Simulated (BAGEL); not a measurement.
# UHF/STO-3G (density fitting with qzvpp-jkfit) run of C2H6FSi (SMILES [CH2][SiH](C)F)

What is the energy change on altering one bond length of C2H6FSi at UHF/STO-3G (density fitting with qzvpp-jkfit)? 

Program for the calculation: BAGEL 1.2.2.

### 1 The structure to begin with

C2H6FSi: 10 atoms, total charge 0, spin state doublet. SMILES: `[CH2][SiH](C)F`. Geometry: relaxed at PBE0-D4/def2-TZVP. This is one conformer, not always the lowest.

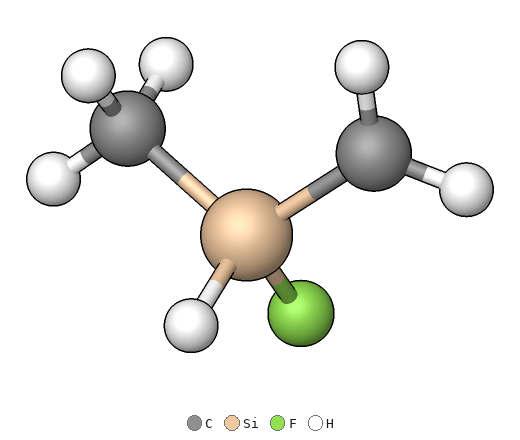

The structure, seen from a chosen angle (carbon grey, silicon light orange, fluorine green, hydrogen white).

### 2 A single-point energy at UHF/STO-3G (density fitting with qzvpp-jkfit)

input.json reads:

```json
{ "bagel" : [

{
  "title" : "molecule",
  "basis" : "sto-3g",
  "df_basis" : "qzvpp-jkfit",
  "angstrom" : true,
  "geometry" : [
    { "atom" : "C", "xyz" : [      -1.099600,       1.283300,      -0.238500 ] },
    { "atom" : "Si", "xyz" : [      -0.130700,      -0.223700,      -0.630300 ] },
    { "atom" : "C", "xyz" : [       0.977300,      -0.727100,       0.770800 ] },
    { "atom" : "F", "xyz" : [      -1.162200,      -1.414600,      -0.944400 ] },
    { "atom" : "H", "xyz" : [      -0.725600,       2.069700,       0.410500 ] },
    { "atom" : "H", "xyz" : [      -2.076000,       1.479800,      -0.671100 ] },
    { "atom" : "H", "xyz" : [       0.663100,      -0.034300,      -1.876000 ] },
    { "atom" : "H", "xyz" : [       0.402600,      -0.917400,       1.680000 ] },
    { "atom" : "H", "xyz" : [       1.700200,       0.065500,       0.983800 ] },
    { "atom" : "H", "xyz" : [       1.534100,      -1.632200,       0.518200 ] }
  ]
},

{
  "title" : "uhf",
  "nopen" : 1
},

{
  "title" : "print",
  "file" : "orbitals.molden",
  "orbitals" : true
}

]}
```

On the command line:

```sh
$ BAGEL_NUM_THREADS=1 BAGEL input.json > input.out
```

Standard output:

```text
* using 1 threads per process

  ===============================================================
  ===============================================================

  *** Geometry ***

  { "atom" : "C", "xyz" : [     -2.077943,      2.425086,     -0.450700 ] },
  { "atom" : "Si", "xyz" : [     -0.246987,     -0.422732,     -1.191094 ] },
  { "atom" : "C", "xyz" : [      1.846829,     -1.374020,      1.456601 ] },
  { "atom" : "F", "xyz" : [     -2.196240,     -2.673207,     -1.784657 ] },
  { "atom" : "H", "xyz" : [     -1.371185,      3.911166,      0.775733 ] },
  { "atom" : "H", "xyz" : [     -3.923071,      2.796417,     -1.268195 ] },
  { "atom" : "H", "xyz" : [      1.253077,     -0.064818,     -3.545126 ] },
  { "atom" : "H", "xyz" : [      0.760804,     -1.733635,      3.174740 ] },
  { "atom" : "H", "xyz" : [      3.212912,      0.123777,      1.859113 ] },
  { "atom" : "H", "xyz" : [      2.899029,     -3.084411,      0.979256 ] },

  Number of auxiliary basis functions:      463

  Since a DF basis is specified, we compute 2- and 3-index integrals:
    o Being stored without compression. Storage requirement is 0.003 GB

  Number of basis functions:       30
  Number of electrons      :       41

    * METHOD: MOLECULE                             0.16

  *** Open-shell HF ***

  === Nuclear Repulsion ===
   169.2425659683

      * DIIS with orbital gradients will be used.

  === UHF iteration (sto-3g) ===
      0       -461.87230924          0.02353358           0.03
      1       -461.93592762          0.00483108           0.03
      2       -461.93986181          0.00141620           0.03
      3       -461.94054212          0.00040035           0.03
      4       -461.94072080          0.00007112           0.03
      5       -461.94076288          0.00002432           0.03
      6       -461.94077863          0.00001042           0.03
      7       -461.94078298          0.00000525           0.03
      8       -461.94078442          0.00000052           0.03
      9       -461.94078443          0.00000023           0.03
     10       -461.94078443          0.00000011           0.03
     11       -461.94078443          0.00000004           0.03
     12       -461.94078443          0.00000001           0.03
     13       -461.94078443          0.00000001           0.03
    * SCF iteration converged.

    * S^2 (UHF) is 0.7662

    * Permanent dipole moment:
           (   -0.280393,    -0.331657,    -0.158984) a.u.

    * METHOD: UHF                                  0.51

    * METHOD: PRINT                                0.00

  ===============================================================
```

Wall time 0.81 s (1 thread of Arm Neoverse V1, shared host).

### 3 The distorted shape, same level

input.json reads:

```json
{ "bagel": [

{
  "title": "molecule",
  "basis": "sto-3g",
  "df_basis": "qzvpp-jkfit",
  "angstrom": "true",
  "geometry": [
    { "atom": "C", "xyz": [   -1.265788,    1.358804,   -0.448649 ] },
    { "atom": "Si", "xyz": [   -0.296888,   -0.148196,   -0.840449 ] },
    { "atom": "C", "xyz": [    0.977300,   -0.727100,    0.770800 ] },
    { "atom": "F", "xyz": [   -1.328388,   -1.339096,   -1.154549 ] },
    { "atom": "H", "xyz": [   -0.891788,    2.145204,    0.200351 ] },
    { "atom": "H", "xyz": [   -2.242188,    1.555304,   -0.881249 ] },
    { "atom": "H", "xyz": [    0.496912,    0.041204,   -2.086149 ] },
    { "atom": "H", "xyz": [    0.402600,   -0.917400,    1.680000 ] },
    { "atom": "H", "xyz": [    1.700200,    0.065500,    0.983800 ] },
    { "atom": "H", "xyz": [    1.534100,   -1.632200,    0.518200 ] }
  ]
},
{
  "title": "uhf",
  "nopen": 1
},
{
  "title": "print",
  "file": "orbitals.molden",
  "orbitals": "true"
}

]}
```

On the command line:

```sh
$ BAGEL_NUM_THREADS=1 BAGEL input.json > input.out
```

Standard output:

```text
* using 1 threads per process

  ===============================================================
  ===============================================================

  *** Geometry ***

  { "atom" : "C", "xyz" : [     -2.391993,      2.567767,     -0.847824 ] },
  { "atom" : "Si", "xyz" : [     -0.561037,     -0.280050,     -1.588218 ] },
  { "atom" : "C", "xyz" : [      1.846829,     -1.374020,      1.456601 ] },
  { "atom" : "F", "xyz" : [     -2.510290,     -2.530525,     -2.181781 ] },
  { "atom" : "H", "xyz" : [     -1.685235,      4.053848,      0.378609 ] },
  { "atom" : "H", "xyz" : [     -4.237121,      2.939099,     -1.665319 ] },
  { "atom" : "H", "xyz" : [      0.939028,      0.077864,     -3.942250 ] },
  { "atom" : "H", "xyz" : [      0.760804,     -1.733635,      3.174740 ] },
  { "atom" : "H", "xyz" : [      3.212912,      0.123777,      1.859113 ] },
  { "atom" : "H", "xyz" : [      2.899029,     -3.084411,      0.979256 ] },

  Number of auxiliary basis functions:      463

  Since a DF basis is specified, we compute 2- and 3-index integrals:
    o Being stored without compression. Storage requirement is 0.003 GB

  Number of basis functions:       30
  Number of electrons      :       41

    * METHOD: MOLECULE                             0.16

  *** Open-shell HF ***

  === Nuclear Repulsion ===
   163.2974109693

      * DIIS with orbital gradients will be used.

  === UHF iteration (sto-3g) ===
      0       -461.84069079          0.02410066           0.03
      1       -461.90649953          0.00517463           0.03
      2       -461.91087554          0.00151974           0.03
      3       -461.91162348          0.00042133           0.03
      4       -461.91181416          0.00007115           0.03
      5       -461.91186316          0.00001781           0.03
      6       -461.91187265          0.00000917           0.03
      7       -461.91187612          0.00000207           0.03
      8       -461.91187630          0.00000055           0.03
      9       -461.91187631          0.00000022           0.03
     10       -461.91187632          0.00000010           0.03
     11       -461.91187632          0.00000005           0.03
     12       -461.91187632          0.00000003           0.03
     13       -461.91187632          0.00000001           0.03
     14       -461.91187632          0.00000001           0.03
    * SCF iteration converged.

    * S^2 (UHF) is 0.7665

    * Permanent dipole moment:
           (   -0.201746,    -0.364952,    -0.069928) a.u.

    * METHOD: UHF                                  0.56

    * METHOD: PRINT                                0.00

  ===============================================================
```

Run time: 0.85 s. Hardware: 1 thread of Arm Neoverse V1, shared host.

### 4 Summary of results

Level: UHF/STO-3G (density fitting with qzvpp-jkfit).

| quantity | value |
| --- | --- |
| first shape: total energy | -461.94078 Eh |
| first shape: dipole moment | 1.18 D |
| first shape: ⟨S²⟩ | 0.766 |
| distorted shape: total energy | -461.91188 Eh |
| distorted shape: dipole moment | 1.07 D |
| distorted shape: ⟨S²⟩ | 0.766 |
| energy change with the Si2–C3 bond stretched from 1.856 to 2.134 Å | 0.787 eV |

**Reading.** With the Si2–C3 bond stretched from 1.856 to 2.134 Å the energy rises by 0.79 eV (75.9 kJ/mol). The first shape isn't relaxed at this level, so the change isn't measured from a minimum. The minimal basis adds a large error of its own.
